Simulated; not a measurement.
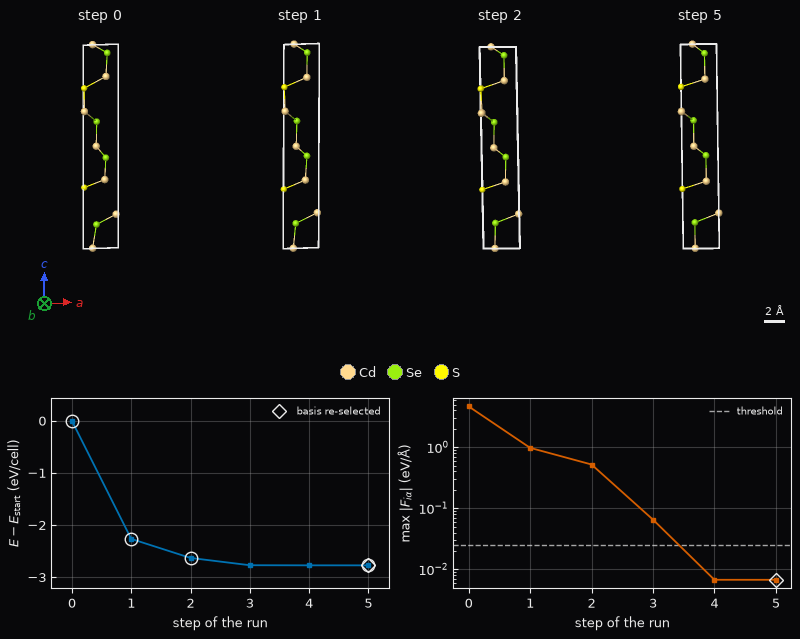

Frames of a relaxation of a crystal of Cd3Se2S (a generated structure, set up in P1) (coarse preliminary run), marked on the history of the run. The picture is a ball-and-stick view of the cell of the calculation, seen along the b axis.

The calculation used DFT PBE, scalar-relativistic, plane waves, PAW. (plane-wave cutoff 420 eV; k-point mesh 6 × 6 × 1; occupations gaussian; smearing width 0.1 eV; no spin polarisation; cell and atoms relaxed; force threshold 0.025 eV/Å; at most 60 steps)

Q: What happens along the run?

A: A Cd atom moves most relative to the cell: 0.32 Å along [2 2 −1]. Largest moves by element: Cd 0.32 Å, S 0.27 Å, Se 0.27 Å. The volume changes by +0.8 %, with a 4.268 → 4.317 Å (+1.1 %), b 4.403 → 4.315 Å (−2.0 %), c 21.099 → 21.165 Å (+0.3 %), α 91.0° → 90.0°, β 88.1° → 90.0°, γ 121.3° → 120.0°. Near-neighbour distances that change, for instance: Cd–Se 2.272 → 2.682 Å, Cd–Se 2.298 → 2.665 Å, Cd–S 2.285 → 2.608 Å, Cd–Se 2.341 → 2.663 Å. Among the angles between lasting bonds that change: Cd–Se–Cd 127.1° → 110.8°, Se–Cd–S 121.6° → 107.0°, Se–Cd–S 124.6° → 110.8°. The space group, which depends on the tolerance, stays P1 (No. 1). Over 4 accepted moves (5 points after the start) the energy falls by 2.771 eV per cell of the calculation. Largest force component: 4.7 eV/Å at the start, 0.0067 eV/Å at the end. Pressure: 3.93 GPa at the start and 0.00 GPa at the end. The SCF was repeated once at an unchanged geometry on a basis and grid sized afresh for the cell, which shifted the energy by 0.4 meV per cell of the calculation at most. Energy changes below include the shifts from bases selected anew. From step 0 to 1: an S atom moves most (0.20 Å), energy −2.264 eV per cell of the calculation. From step 1 to 2: a Cd atom moves most (0.11 Å), volume +0.9 %, energy −0.365 eV per cell of the calculation. From step 2 to 5: a Cd atom moves most (0.12 Å), energy −0.142 eV per cell of the calculation.

| step | E − E(0), meV/atom | largest force component, eV/Å | pressure, GPa | volume, Å³/atom | note |
| --- | --- | --- | --- | --- | --- |
| 0 | 0.00 | 4.6529 | 3.93 | 28.219 |  |
| 1 | -188.65 | 0.9757 | 1.06 | 28.195 |  |
| 2 | -219.07 | 0.5204 | 0.20 | 28.437 |  |
| 3 | -230.72 | 0.0651 | 0.12 | 28.385 |  |
| 4 | -230.89 | 0.0067 | 0.00 | 28.456 |  |
| 5 | -230.92 | 0.0067 | 0.00 | 28.456 | same geometry, new basis |

Timing: a run of the PBE cell relaxation behind this (12 atoms in its input) needed 2 min of wall time on 4 threads of Intel Xeon Platinum 8259CL (Skylake/Cascade Lake), with a peak memory of 1.5 GiB. Launch command: `dft run input.yaml --threads 4 --pin off --max-ram 8192MiB --backend cpu --events-out ev --progress --plain --runs-dir out`. The host was shared, and the program was a development build.
